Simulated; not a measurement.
# YC2: single-point calculation

YC2 (I4/mmm, 3 atoms in the cell), computed with DFT PBE, scalar-relativistic, plane waves, PAW, no spin polarisation.

Figures and captions count atoms from 1; the log counts them from 0 in places.

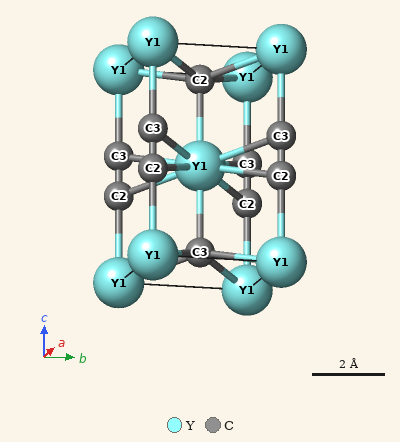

Fig. 1: The input geometry (ball-and-stick view of the cell 2 times as large as that of the calculation, set on its symmetry axes, seen at an oblique angle; atoms are numbered from 1 in the order of the input). An atom can appear more than once, as a periodic image. Near neighbours in the periodic cell (some may lie outside the picture): Y has 10 C at 2.47 to 2.68 Å; C has 1 C at 1.14 Å and 5 Y at 2.47 to 2.68 Å.

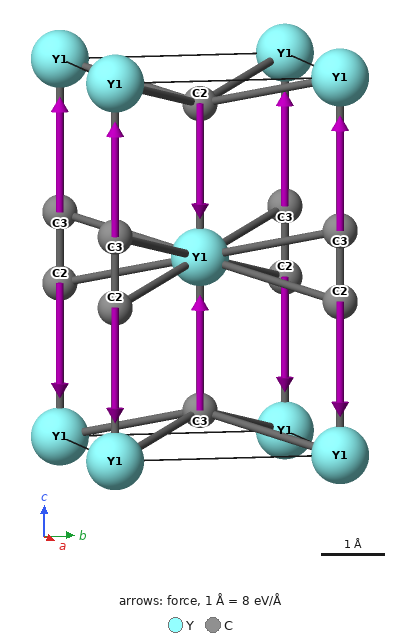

Fig. 2: Forces on the atoms as pink arrows (ball-and-stick view of the cell 2 times as large as that of the calculation, set on its symmetry axes, seen slightly off an axis; atoms are numbered from 1 in the order of the input). The largest act on C2, C3 (14.89 eV/Å). The geometry is not a stationary point of this energy.

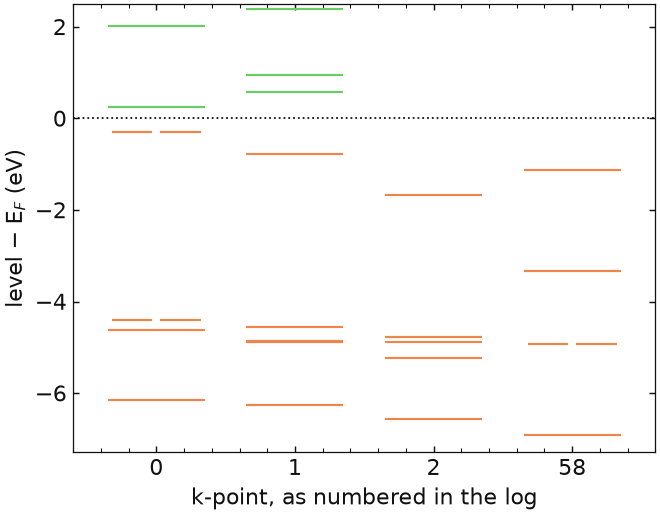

Fig. 3: Kohn–Sham levels near the Fermi level (dotted) at the few k-points that the log prints; levels within 0.02 eV of each other stand side by side. The system is metallic on the full mesh.

The input and output of the run follow.

**Input**
```yaml
crystal:
  lattice:
    - [-1.8544066573, 1.8544066573, 3.0414176026]
    - [1.8544066573, -1.8544066573, 3.0414176026]
    - [1.8544066573, 1.8544066573, -3.0414176026]
  atoms:
    - { symbol: "Y", position: [0.0, 0.0, 0.0] }
    - { symbol: C, position: [0.406, 0.406, 0.0] }
    - { symbol: C, position: [0.594, 0.594, 0.0] }
basis:
  ecutwfc: 420
  ecutrho_ratio: 4
kpoints:
  mp_grid: { grid: [8, 8, 8] }
hamiltonian:
  xc: pbe
scf:
  occupations: { method: gaussian, width: 0.05 }
output:
  forces: true
  stress: true
  eigenvalues: true
```

Run as:
```bash
dft run input.yaml --threads 4 --pin off --max-ram 8192MiB --backend cpu --events-out ev --progress --plain --runs-dir out
```

**The program's output**
```
Engine: dft, aarch64-unknown-linux-gnu
Pseudopotentials: kind: paw
Pseudopotential: Y, paw, valence charge 11, recommended cutoff 420 eV (normal), Y.paw
Pseudopotential: C, paw, valence charge 4, recommended cutoff 420 eV (normal), C.paw
Functional definition: PBE
  parameter kappa = 0.804
  parameter beta = 0.06672455060314922
  exchange = pbe_x(kappa = kappa, mu = beta*pi^2/3)
  correlation = pbe_c(beta = beta)
Crystal: 3 atoms, lattice volume = 41.836 Å³
Basis set: ecut = 420 eV, 815 PW (Γ), exchange–correlation on 54×54×54 points (8 copies of the dense FFT grid, shifted against one another)
Bands: 14, of which v1, the nominal top of the filled ones, is band 10 counted from 1 (9 counted from 0)
Symmetry: 16 space group operations
Space group: I4/mmm (ITA 139), of the structure as read, at distance tolerance 3.5e-5 Å
k-points: 59 of 512
Non-local potential: Y, projectors of the file, l = 0: 3, l = 1: 2, l = 2: 2, l = 3: 1
Non-local potential: C, projectors of the file, l = 0: 2, l = 1: 2, l = 2: 1
PAW form: soft (Blöchl's): semilocal exchange-correlation on the pseudo side does not see the compensation charge
PAW one-centre angular grid: Y, 590 points (default); XC on 64 Gauss nodes
PAW one-centre angular grid: C, 110 points (default); XC on 64 Gauss nodes
Initial density: superposition of atomic densities (neutral atoms: chi_scale 0, normalization atom), corrected by the library's trained network
Initial wavefunctions: pseudopotential atomic-orbital guess
Functional: x = pbe(κ = 0.804, μ = 0.2195149727645171), c = pbe(β = 0.06672455060314922)
SCF iter   1: F=—  HF=-4350.202075 eV  |F-HF|=—  |Δ(HF+E_count)|=         —  Δρ=2.25e-3  dr2=2.24e-3  ethr=1.77e-3  ⟨swp⟩=5.7  Hψ=4208  notcnv=0
preconditioner: auto → Kerker (q_TF=auto, 2.392 Å⁻¹)  [metal: Δε(μ)=0.031 eV  Ē_g=15.813 eV  σ=0.050 eV  W_gap=0.32  n_scr=10 (ndim 8)  ℏωp=23.7 eV  f_vac=0.000  D(μ)=0.94/eV (n_scr^D=8)]
SCF iter   2: F=—  HF=-4350.205097 eV  |F-HF|=—  |Δ(HF+E_count)|=   3.02e-3  Δρ=1.34e-3  dr2=7.97e-4  ethr=1.18e-5  ⟨swp⟩=2.4  Hψ=1720  notcnv=0
SCF iter   3: F=—  HF=-4350.206475 eV  |F-HF|=—  |Δ(HF+E_count)|=   1.38e-3  Δρ=2.44e-4  dr2=2.19e-5  ethr=4.19e-6  ⟨swp⟩=2.0  Hψ=1075  notcnv=0
SCF iter   4: F=—  HF=-4350.206485 eV  |F-HF|=—  |Δ(HF+E_count)|=   9.79e-6  Δρ=9.49e-5  dr2=4.37e-6  ethr=1.15e-7  ⟨swp⟩=2.4  Hψ=1257  notcnv=0
SCF iter   5: F=—  HF=-4350.206486 eV  |F-HF|=—  |Δ(HF+E_count)|=   1.22e-6  Δρ=2.22e-5  dr2=2.33e-7  ethr=2.30e-8  ⟨swp⟩=2.5  Hψ=1304  notcnv=0
SCF iter   6: F=-4350.206486 eV  HF=-4350.206486 eV  |F-HF|=2.98e-9  |Δ(HF+E_count)|=   7.11e-8  Δρ=6.04e-6  dr2=1.78e-8  ethr=5.26e-10  ⟨swp⟩=6.0  Hψ=3563  notcnv=0
SCF 1 converged in 6 iterations: F = -4350.206486 eV  dr2 = 1.78e-8
  greatest PAW one-centre occupation: 0.993 electrons in one spin orbital (limit 2), on the Y atom at site 0 (counted from 0), in its partial waves of l = 0
SCF converged after 6 iterations
Free energy (F): -4350.206486 eV
Harris-Foulkes:  -4350.206486 eV  (|F-HF|=2.98e-9)
Internal energy: -4350.205322 eV  (E = F + TS)
E sigma→0 (E₀):  -4350.205904 eV
Entropy (-TS):   -0.001164 eV (-0.388 meV/atom)
Fermi energy:    11.128145 eV
--- Per-component energies (eV) ---
  E_band       = -89.021410
  E_kinetic    = 489.652402
  E_local      = -751.392650  (includes V_loc(G=0)·N_el)
  E_nonlocal   = 108.235191
  E_hartree    = 226.106449
  E_xc         = -271.509912
  E_vxc        = -320.679290  (∫ρ·V_xc dr)
  E_paw        = -3024.302796  (= ΣΔE_a)
  E_vpaw       = -67.047168  (= ΣTr[D̂ρ^β])
  E_aug_tail   = 0.000017  (compensation charges beyond the density's cutoff)
  E_ewald      = -1126.994021
  E_smearing   = -0.001164  (= −TS)
  E_closure    = -0.000000  (closes the sum)
  Σ components = -4350.206486   (vs F -4350.206486, Δ=0.00e0)
--- Forces (eV/Å), atoms counted from 1 ---
  atom   1  Y      0.00000000     0.00000000     0.00000000
  atom   2  C      0.00000000     0.00000000   -14.89062559
  atom   3  C     -0.00000000    -0.00000000    14.89062559
  max |Σ_I F_I| component: 3.55e-15 eV/Å
--- Stress (GPa, compression-positive) ---
       -1.539170       0.000000       0.000000
        0.000000      -1.539170       0.000000
        0.000000       0.000000      64.465236
  P = ⅓ Tr σ = 20.4623 GPa (204.623 kbar)
--- Band table (eV; the first three rows and the last of 59) ---
  k-point 0: bands = ["-31.8395", "-11.8232", "-11.8232", "-11.5958", "-5.4965", "4.9776", "6.5079", "6.7339", "6.7339", "10.8392", "10.8392", "11.3741", "13.1488", "13.6660"]
  k-point 1: bands = ["-31.8329", "-11.8999", "-11.8531", "-11.6089", "-5.3265", "4.8738", "6.2482", "6.2711", "6.5743", "10.3510", "11.7076", "12.0787", "13.5244", "14.8788"]
  k-point 2: bands = ["-31.8170", "-12.0392", "-11.9251", "-11.6409", "-5.0939", "4.5728", "5.8922", "6.2344", "6.3570", "9.4458", "13.7108", "13.7630", "14.0416", "16.2839"]
  k-point 58: bands = ["-31.8157", "-11.8950", "-11.8950", "-11.8930", "-5.2485", "4.2168", "6.2091", "6.2091", "7.7866", "10.0044", "14.3484", "14.9357", "15.2633", "15.2633"]
```

**Results in brief**

```csv
quantity,value
outcome,converged
space group (tolerance 0.01 Å),I4/mmm (139)
electrons treated,19
free energy,−4350.2065 eV
Fermi energy,11.128 eV
gap on the k-point mesh,none (metallic)
pressure,20.46 GPa
largest force (length of the vector),14.891 eV/Å
hardware,"4 threads of Arm Neoverse V1, 24 GiB of memory available, shared host"
wall time,0.72 s (CPU time 2.3 s)
peak memory,0.33 GiB
```
